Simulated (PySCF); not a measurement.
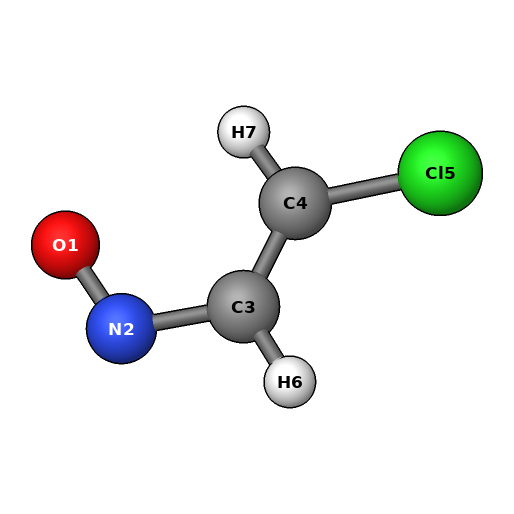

The questions are on isotropic NMR shieldings of the C atoms. Computed geometry: PBE0-D3(BJ)/def2-SVP optimisation. No frequency run is at hand to confirm it as a minimum. Method: GIAO PBE0/pcSseg-1 NMR shielding, non-relativistic, IEF-PCM benzene (PySCF 2.14.0).

List the isotropic NMR shieldings of the C atoms.

```csv
atom,σ (ppm)
C3,32.6
C4,64.8
```

The PBE0/pcSseg-1 NMR shielding run behind this (7 atoms in its input) took 4.4 s on one thread of Intel Xeon Platinum 8488C, with a peak memory of 0.48 GiB. The host was shared, so the time is rough.
